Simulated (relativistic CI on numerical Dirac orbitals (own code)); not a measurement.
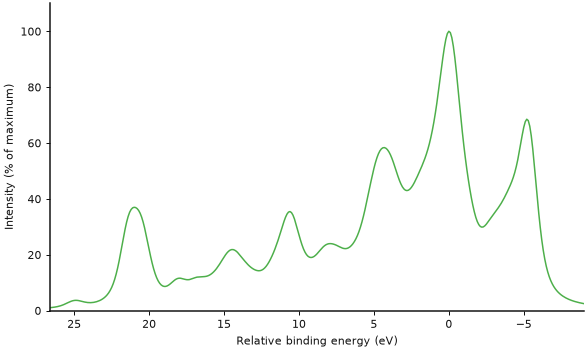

3p photoemission of nominal Ni³⁺ (d⁷) with Δ = 2.5, U_dd = 7, U_pd = 8.4, 10Dq = 0.6 (ligand 1.5), V(eg) = 1.8, V(t2g) = −0.77 eV, final-state hopping scaled by 0.8. Charge-transfer multiplet model of a cubic metal–ligand cluster, up to 3 ligand holes (L), atomic integrals computed for Dirac–Coulomb–Breit ions and scaled by 0.8, 300 K, Voigt broadening (Lorentzian 0.9 eV, Gaussian 0.8 eV). Energies are counted from the highest peak in the lower part of the range.

Describe the spectrum and the ground state.

The main maxima lie at −5.2 eV (69), 0.0 eV (100), 4.3 eV (58), 7.9 eV (24), 10.6 eV (35), 14.4 eV (22) and 21.0 eV (37), heights in % of the largest. The ground state is 76 % d⁷, 24 % d⁸L and 1 % d⁹L², with 7.25 d electrons and S = 1.50.
